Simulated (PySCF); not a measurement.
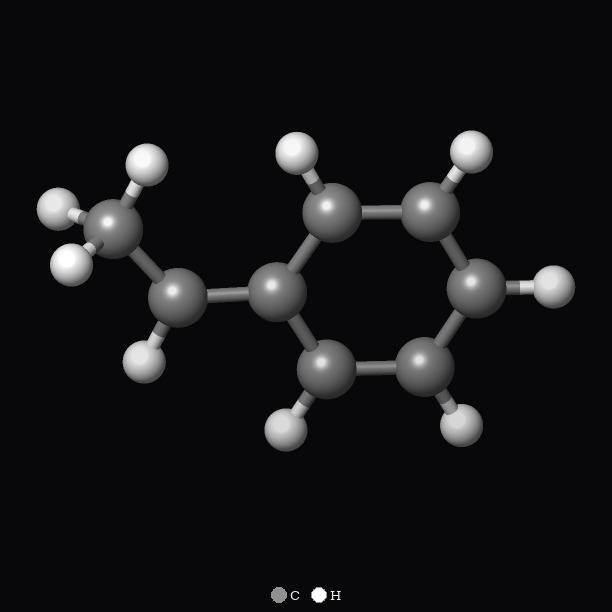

The picture shows a molecular structure as a ball-and-stick model. Every bond is drawn as one stick, whatever its order.

The species has charge +1 and is a spin singlet. The geometry was computed by an optimisation with GFN2-xTB. No frequency run is at hand to confirm it as a minimum.

**Give the formula.**

C8H9(+), 17 atoms: 8 carbon and 9 hydrogen.

**Count the bonded pairs by element.**

9 C–H, 8 C–C.

**Give a SMILES string for it.**

C[CH+]c1ccccc1

**Describe its rings.**

Independent rings (smallest set): 1 of 6 members, 1 of them aromatic.

**Give the symmetry (Schoenflies symbol).**

Cs.

Timing: the B3LYP/pcJ-1 indirect spin-spin coupling run behind this (17 atoms in its input) took 60 s (wall time) on one thread (processor not recorded).
